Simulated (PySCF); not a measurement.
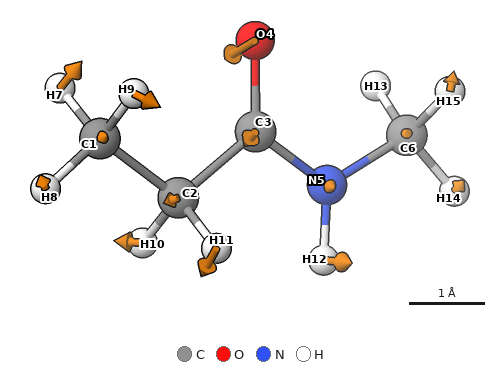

A relaxation of C$_{4}$H$_{9}$NO. The starting structure is drawn; orange arrows show the displacements, 5 times their true length. The two geometries are superimposed by the best rigid fit.

The picture is a ball-and-stick view, seen at a tilt.

The start comes from MMFF94s.

The calculation used PBE0-D3(BJ)/def2-SVP geometry optimisation, gas phase in PySCF. 

> Atoms of which element are displaced furthest, and by how much?

Oxygen: up to 0.18 Å, against 0.13 Å for hydrogen.

> What did the optimiser do to the structure, and how much energy did it gain?

The energy falls by 1.11 kcal/mol in 7 geometry steps. The largest force component goes from 0.75 to 0.012 eV/Å. The largest move after the best rigid fit is that of O4, 0.18 Å. Largest moves by element: O 0.18 Å, H 0.13 Å, C 0.07 Å, N 0.04 Å. Some distances before and after: C3–N5 1.379 → 1.360 Å, C3–O4 1.226 → 1.216 Å, C1–H8 1.094 → 1.100 Å. Bond angles that change, for instance: C2–C3–N5 112.8° → 115.2°, H10–C2–H11 108.0° → 105.7°, H13–C6–H15 109.4° → 107.2°.

The PBE0-D3(BJ)/def2-SVP geometry optimisation behind this (15 atoms in its input) took 75 s of wall time on one thread (processor not recorded).
